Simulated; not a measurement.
# Nudged elastic band, with input and output: C₂H₃Si

- system: C₂H₃Si, multiplicity 2
- method: UKS PBE0-D4/def2-SVPD

It belongs to a series of runs on one base structure; here: band between the two ends. Figures and captions count atoms from 1; the log counts them from 0 in places.

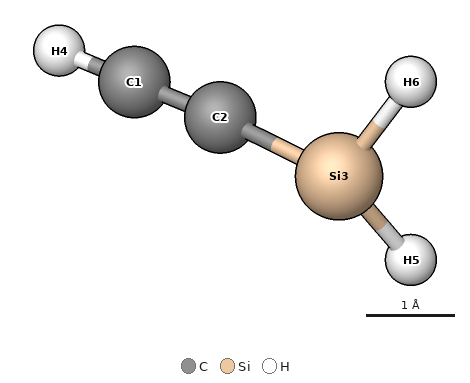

Fig. 1: The starting structure (ball-and-stick view, seen at a tilt; atoms are numbered from 1 in the order of the input).

Summary

```csv
quantity,value
outcome,converged
"highest image above the start",1.992 eV
"highest image above the end",0.023 eV
hardware,"2 threads of Arm Neoverse V1, 24 GiB of memory available, shared host"
wall time,2.2 min (CPU time 4.3 min)
peak memory,0.18 GiB
```

Notes

Whether the highest image is a saddle point, and of what order, was not checked.

Input
```yaml
crystal:
  periodic: [false, false, false]
  atoms:
    - { symbol: C, position_ang: [1.025405, -1.312912, 0.539292] }
    - { symbol: C, position_ang: [0.37561, -0.356874, 0.146556] }
    - { symbol: Si, position_ang: [-0.447277, 1.143877, -0.452133] }
    - { symbol: H, position_ang: [1.590247, -2.159293, 0.885903] }
    - { symbol: H, position_ang: [-1.146035, 0.90397, -1.746353] }
    - { symbol: H, position_ang: [-1.355949, 1.717232, 0.580535] }
magnetization:
  spin_polarized: true
  initial_magnetization: 1
basis:
  gaussian: { orbitals: def2-SVPD }
hamiltonian:
  xc: pbe0
  dispersion: d4
neb:
  order_check: false
  images: 5
  f_tol: 0.05
  max_iterations: 60
  final_atoms:
    - { symbol: C, position_ang: [1.19645707, -1.7089237, -0.00186979] }
    - { symbol: C, position_ang: [0.5349037, -0.61368923, 0.02278739] }
    - { symbol: Si, position_ang: [-0.29551642, 0.98901132, -0.35752902] }
    - { symbol: H, position_ang: [0.81316632, -0.95602644, 1.12675954] }
    - { symbol: H, position_ang: [-1.05456716, 0.83568509, -1.63010646] }
    - { symbol: H, position_ang: [-1.1524425, 1.38994296, 0.79375834] }
  initial_path:
    images:
      - { positions_ang: [[1.025405, -1.312912, 0.539292], [0.37561, -0.356874, 0.146556], [-0.447277, 1.143877, -0.452133], [1.590247, -2.159293, 0.885903], [-1.146035, 0.90397, -1.746353], [-1.355949, 1.717232, 0.580535]] }
      - { positions_ang: [[1.17212859, -1.37895644, 0.40732105], [0.49582836, -0.40433988, 0.07667084], [-0.41245938, 1.10137777, -0.43145517], [1.2366996, -1.8401104, 0.95553366], [-1.14618923, 0.87761259, -1.70079582], [-1.30400694, 1.58041636, 0.64652545]] }
      - { positions_ang: [[1.31885217, -1.44500088, 0.2753501], [0.61604673, -0.45180576, 0.00678568], [-0.37764175, 1.05887854, -0.41077735], [0.8831522, -1.52092781, 1.02516432], [-1.14634346, 0.85125517, -1.65523865], [-1.25206489, 1.44360073, 0.71251589]] }
      - { positions_ang: [[1.46557576, -1.51104532, 0.14337916], [0.73626509, -0.49927164, -0.06309948], [-0.34282413, 1.01637931, -0.39009952], [0.5296048, -1.20174521, 1.09479498], [-1.14649768, 0.82489776, -1.60968147], [-1.20012283, 1.30678509, 0.77850634]] }
      - { positions_ang: [[1.37586953, -1.57700478, 0.09496284], [0.66914463, -0.53741083, -0.03447052], [-0.3270549, 1.00725665, -0.37924269], [0.62412531, -1.11983895, 1.10544983], [-1.11585418, 0.82849354, -1.6164898], [-1.18422939, 1.33450438, 0.78359034]] }
      - { positions_ang: [[1.2861633, -1.64296424, 0.04654653], [0.60202416, -0.57555003, -0.00584157], [-0.31128566, 0.99813398, -0.36838586], [0.71864581, -1.0379327, 1.11610469], [-1.08521067, 0.83208931, -1.62329813], [-1.16833594, 1.36222367, 0.78867434]] }
      - { positions_ang: [[1.19645707, -1.7089237, -0.00186979], [0.5349037, -0.61368923, 0.02278739], [-0.29551642, 0.98901132, -0.35752902], [0.81316632, -0.95602644, 1.12675954], [-1.05456716, 0.83568509, -1.63010646], [-1.1524425, 1.38994296, 0.79375834]] }
```

Launched with:
```bash
dft run input.yaml --threads 2 --pin off --max-ram 3072MiB --backend cpu --events-out ev --progress --plain --runs-dir out
```

The program's output
```
Engine: dft, aarch64-unknown-linux-gnu
Functional definition: PBE0
  parameter a = 0.25
  parameter kappa = 0.804
  parameter beta = 0.06672455060314922
  exchange = (1 - a)*pbe_x(kappa = kappa, mu = beta*pi^2/3) + a*exact_x
  correlation = pbe_c(beta = beta)
775 factors; their error is unknown
mean field evaluation 1: about -9982.3211 eV, gradient 2.8e1 eV
mean field evaluation 2: about -9972.6211 eV, gradient 4.5e1 eV
mean field evaluation 4: about -9986.7470 eV, gradient 8.2e0 eV
mean field evaluation 8: about -9987.0844 eV, gradient 6.2e-2 eV
mean field evaluation 16: about -9987.1492 eV, gradient 3.7e-4 eV
mean field -9987.14924635 eV, -367.0209652705 hartree, gradient 2.7e-5 eV, S^2 0.758268; 0 other end points of the search recorded, 0 dependent functions left out
the calculation of the forces begins
reference -9987.14927485 eV, -367.0209663180 hartree; 15, 14 occupied and 73, 74 virtual orbitals, 775 factors
775 factors; their error is unknown
mean field evaluation 32: about -9985.1767 eV, gradient 8.0e-3 eV
mean field -9985.17675099 eV, -366.9484774028 hartree, gradient 4.9e-5 eV, S^2 0.756517; 0 other end points of the search recorded, 0 dependent functions left out
[... from here on the field's lines of each further geometry are left out, up to the last ...]
NEB iter   1: max|band force component| = 3.456e1 eV/Å  barrier→ = 5.8834 eV  barrier← = 3.9144 eV  Δτ_max = 0.1990 Å  (242 SCF iters)
NEB iter   2: max|band force component| = 2.416e0 eV/Å  barrier→ = 2.0673 eV  barrier← = 0.0984 eV  Δτ_max = 0.1923 Å  (202 SCF iters)
NEB iter   3: max|band force component| = 1.535e0 eV/Å  barrier→ = 2.1493 eV  barrier← = 0.1804 eV  Δτ_max = 0.2000 Å  (206 SCF iters)
NEB iter   4: max|band force component| = 2.744e0 eV/Å  barrier→ = 2.2085 eV  barrier← = 0.2395 eV  Δτ_max = 0.0993 Å  (206 SCF iters)
NEB iter   5: max|band force component| = 1.692e0 eV/Å  barrier→ = 2.0388 eV  barrier← = 0.0699 eV  Δτ_max = 0.1001 Å  (197 SCF iters)
NEB iter   6: max|band force component| = 1.004e0 eV/Å  barrier→ = 2.0001 eV  barrier← = 0.0312 eV  Δτ_max = 0.1014 Å  (194 SCF iters)
NEB iter   7: max|band force component| = 1.031e0 eV/Å  barrier→ = 1.9920 eV  barrier← = 0.0231 eV  Δτ_max = 0.0989 Å  (200 SCF iters)
NEB iter   8: max|band force component| = 6.076e-1 eV/Å  barrier→ = 1.9905 eV  barrier← = 0.0216 eV  Δτ_max = 0.0717 Å  (198 SCF iters)
NEB iter   9: max|band force component| = 1.532e-1 eV/Å  barrier→ = 1.9905 eV  barrier← = 0.0216 eV  CI = image 4  Δτ_max = 0.0395 Å  (189 SCF iters)
NEB iter  10: max|band force component| = 1.062e-1 eV/Å  barrier→ = 1.9912 eV  barrier← = 0.0222 eV  CI = image 4  Δτ_max = 0.0325 Å  (190 SCF iters)
NEB iter  11: max|band force component| = 6.696e-2 eV/Å  barrier→ = 1.9917 eV  barrier← = 0.0228 eV  CI = image 4  Δτ_max = 0.0133 Å  (187 SCF iters)
the calculation of the forces begins
reference -9985.16673415 eV, -366.9481092909 hartree; 15, 14 occupied and 73, 74 virtual orbitals, 775 factors
775 factors; their error is unknown
mean field -9985.15607058 eV, -366.9477174118 hartree, gradient 1.8e-5 eV, S^2 0.753986; 1 other end points of the search recorded, 0 dependent functions left out
the calculation of the forces begins
reference -9985.15610116 eV, -366.9477185357 hartree; 15, 14 occupied and 73, 74 virtual orbitals, 775 factors
NEB iter  12: max|band force component| = 4.611e-2 eV/Å  barrier→ = 1.9917 eV  barrier← = 0.0228 eV  CI = image 4  Δτ_max = 0.0000 Å  (369 SCF iters)
```

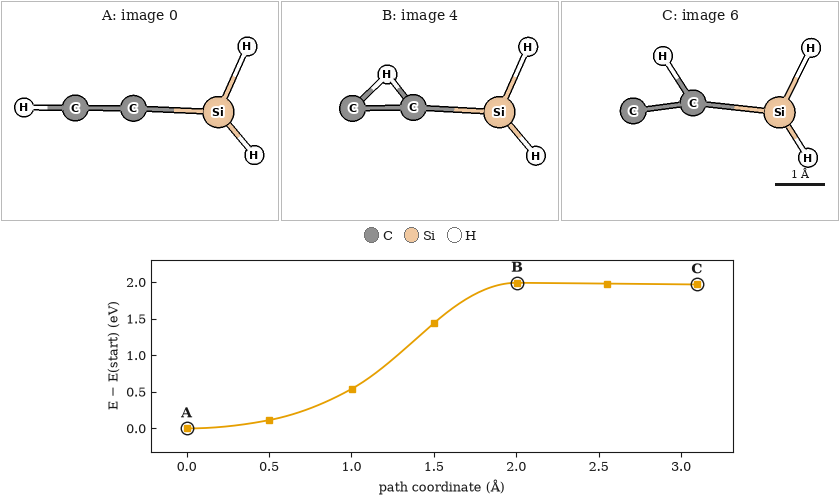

Fig. 2: Images of the last band (counted from 0; ball-and-stick, seen at a tilt) above the energy along the path; the line is a cubic interpolation that uses the forces. The highest image is number 4, 1.992 eV above the start and 0.023 eV above the end (the climbing image); the end lies 1.969 eV above the start. The path is 3.10 Å long. The band converged in 12 iterations.

```
Total energy: -9985.24274613 eV, -366.9509026795 hartree
Atom 0 at     1.568470    -1.354970     0.314085 Å, force     0.035607    -0.009871    -0.008509 eV/Å
Atom 1 at     0.717583    -0.446913     0.056772 Å, force    -0.020262     0.005424     0.001598 eV/Å
Atom 2 at    -0.339545     0.984296    -0.412731 Å, force     0.019212     0.008684    -0.006418 eV/Å
Atom 3 at     0.386574    -1.463744     0.762763 Å, force    -0.023110     0.006576     0.007844 eV/Å
Atom 4 at    -1.256721     0.664366    -1.540798 Å, force    -0.004070    -0.000898     0.010333 eV/Å
Atom 5 at    -1.034360     1.552966     0.773709 Å, force    -0.007376    -0.009915    -0.004848 eV/Å
Dipole moment:    -0.568975     0.438877    -0.070347 e Å
this run last wrote the band of iteration 12 to [file]
```

The last band as extended XYZ (Å, eV, eV/Å)
```
6
Properties=species:S:1:pos:R:3:forces:R:3 image=0 energy=-9987.23444
C     1.0254   -1.3129    0.5393    0.0124   0.0049  -0.0010
C     0.3756   -0.3569    0.1466   -0.0013  -0.0006   0.0003
Si   -0.4473    1.1439   -0.4521   -0.0096  -0.0044   0.0006
H     1.5902   -2.1593    0.8859   -0.0112   0.0011  -0.0012
H    -1.1460    0.9040   -1.7464    0.0058  -0.0045  -0.0107
H    -1.3559    1.7172    0.5805    0.0038   0.0033   0.0120
6
Properties=species:S:1:pos:R:3:forces:R:3 image=1 energy=-9987.12070
C     1.0492   -1.2295    0.5074   -0.1387  -0.0420   0.0427
C     0.6052   -0.2005    0.0297   -0.1615  -0.1114   0.0644
Si   -0.4162    1.1966   -0.5080    0.0072   0.0452  -0.0168
H     1.2910   -2.1694    0.9597    0.3312  -0.1161   0.0123
H    -1.2160    0.7671   -1.6920   -0.0090   0.0988  -0.0371
H    -1.2712    1.5718    0.6569   -0.0292   0.1255  -0.0655
6
Properties=species:S:1:pos:R:3:forces:R:3 image=2 energy=-9986.69221
C     1.1839   -1.1758    0.4503   -0.7261   0.0529   0.1443
C     0.7645   -0.1470   -0.0530   -0.0657   0.2270  -0.1302
Si   -0.3908    1.1566   -0.5214    0.0290   0.3323  -0.1520
H     0.8974   -2.0480    0.9945    0.8054  -0.7753   0.2619
H    -1.2499    0.6427   -1.6252   -0.0348   0.0835  -0.0434
H    -1.1631    1.5075    0.7087   -0.0077   0.0796  -0.0805
6
Properties=species:S:1:pos:R:3:forces:R:3 image=3 energy=-9985.78852
C     1.4065   -1.2403    0.3874   -0.8141   0.1969   0.1487
C     0.7769   -0.2478   -0.0254    0.1299   0.7171  -0.4095
Si   -0.3759    1.0509   -0.4610    0.0099   0.2892  -0.1812
H     0.5966   -1.7816    0.8937    0.6880  -1.3289   0.5376
H    -1.2507    0.6400   -1.5882   -0.0484   0.0662  -0.0599
H    -1.1114    1.5148    0.7473    0.0347   0.0595  -0.0357
6
Properties=species:S:1:pos:R:3:forces:R:3 image=4 energy=-9985.24272
C     1.5685   -1.3550    0.3141    0.0356  -0.0099  -0.0085
C     0.7176   -0.4469    0.0568   -0.0203   0.0054   0.0016
Si   -0.3395    0.9843   -0.4127    0.0192   0.0087  -0.0064
H     0.3866   -1.4637    0.7628   -0.0231   0.0066   0.0078
H    -1.2567    0.6644   -1.5408   -0.0041  -0.0009   0.0103
H    -1.0344    1.5530    0.7737   -0.0074  -0.0099  -0.0048
6
Properties=species:S:1:pos:R:3:forces:R:3 image=5 energy=-9985.25401
C     1.4373   -1.5339    0.1113   -0.0131  -0.0045  -0.0017
C     0.6380   -0.5445    0.0060   -0.0014  -0.0010  -0.0108
Si   -0.3020    0.9899   -0.4008   -0.0013   0.0025   0.0013
H     0.5034   -1.1833    1.0270    0.0139   0.0084   0.0134
H    -1.1731    0.7753   -1.5907    0.0062   0.0040  -0.0043
H    -1.0616    1.4325    0.8009   -0.0043  -0.0094   0.0020
6
Properties=species:S:1:pos:R:3:forces:R:3 image=6 energy=-9985.26552
C     1.1965   -1.7089   -0.0019    0.0059  -0.0066  -0.0022
C     0.5349   -0.6137    0.0228   -0.0067   0.0080   0.0051
Si   -0.2955    0.9890   -0.3575    0.0008  -0.0047   0.0003
H     0.8132   -0.9560    1.1268   -0.0004   0.0011  -0.0013
H    -1.0546    0.8357   -1.6301   -0.0007   0.0022  -0.0002
H    -1.1524    1.3899    0.7938    0.0011   0.0000  -0.0018
```
